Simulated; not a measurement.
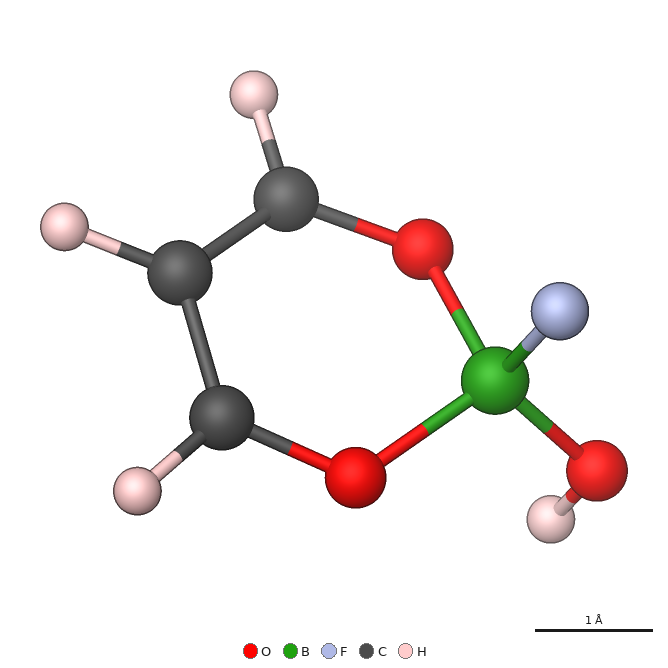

The picture shows the input geometry.

The calculation was set up as follows.

```yaml
crystal:
  periodic: [false, false, false]
  atoms:
    - {symbol: O, position_ang: [-0.611266, 0.527255, 2.395067]}
    - {symbol: B, position_ang: [0.199980, 0.255560, 1.306370]}
    - {symbol: F, position_ang: [1.530504, 0.239237, 1.585769]}
    - {symbol: O, position_ang: [-0.006008, 1.291928, 0.174739]}
    - {symbol: C, position_ang: [0.125306, 0.975991, -1.047418]}
    - {symbol: C, position_ang: [0.214067, -0.328768, -1.501293]}
    - {symbol: C, position_ang: [-0.003576, -1.328142, -0.568507]}
    - {symbol: O, position_ang: [-0.140835, -1.116480, 0.675337]}
    - {symbol: H, position_ang: [-1.546626, 0.536965, 2.194007]}
    - {symbol: H, position_ang: [0.117661, 1.812240, -1.748581]}
    - {symbol: H, position_ang: [0.314289, -0.552743, -2.551873]}
    - {symbol: H, position_ang: [-0.116496, -2.368042, -0.879715]}
basis:
  gaussian: {orbitals: def2-SVP}
hamiltonian: {xc: {name: BLYP}, dispersion: d3bjatm}
md: {timestep: 1 fs, n_steps: 30, ensemble: nvt_nose_hoover, temperature: 1500, initial_velocities: maxwell_boltzmann, seed: 29}
```

It was started with:

```sh
dft run in.yaml --threads 4 --pin off --events-out ev --progress --plain --max-ram 11315MiB
```

Result (its end):

```
mean field -12701.26216131 eV, -466.7627752033 hartree, gradient 1.6e-5 eV, S^2 0.000000; 1 other end points of the search recorded, 0 dependent functions left out
the calculation of the forces begins
reference -12701.26246885 eV, -466.7627865054 hartree; 30, 30 occupied and 102, 102 virtual orbitals, 1437 factors
md step    30: t =    30.00 fs  T =   971.6 K  F+E_penalty+E_count = -12701.83031103 eV  E_kin = 1.255867 eV  conserved = -12700.60815796 eV  (33 SCF iters, 5 dispersion substeps)
Total energy: -12701.83061857 eV, -466.7836656225 hartree
Atom 0 at    -0.714878     0.576960     2.369435 Å, force     0.400440    -1.028874    -0.309327 eV/Å
Atom 1 at     0.166721     0.193190     1.364338 Å, force    -1.042424     0.327139    -1.121724 eV/Å
Atom 2 at     1.536148     0.260800     1.314223 Å, force     0.101982    -0.087932     1.198423 eV/Å
Atom 3 at    -0.179980     1.311068     0.188349 Å, force     0.602352     0.045102     0.074196 eV/Å
Atom 4 at     0.254651     1.026624    -0.982272 Å, force    -0.975597    -1.865690     1.509405 eV/Å
Atom 5 at     0.349358    -0.337406    -1.393460 Å, force     0.097361     3.780726     0.228176 eV/Å
Atom 6 at     0.019722    -1.313387    -0.526905 Å, force     0.283508    -4.040620    -0.573514 eV/Å
Atom 7 at    -0.184177    -1.248775     0.741246 Å, force    -0.073080     1.430990     0.664095 eV/Å
Atom 8 at    -0.295576     0.941402     3.147865 Å, force     0.408657     0.294381     0.659501 eV/Å
Atom 9 at     0.483454     1.851143    -1.611800 Å, force     0.173060     1.206497    -1.248720 eV/Å
Atom 10 at     0.423400    -0.396094    -2.433253 Å, force     0.544748    -1.089360    -2.037156 eV/Å
Atom 11 at     0.070663    -2.374726    -1.004805 Å, force    -0.521007     1.027641     0.956645 eV/Å
Dipole moment:     0.118194     0.047784    -0.495982 e Å
```

The calculation finished and met its thresholds.

Timing: the run behind this (12 atoms in its input) took 53 s of wall time on 4 threads of Arm Neoverse V1. The host was shared, and the program was a development build.
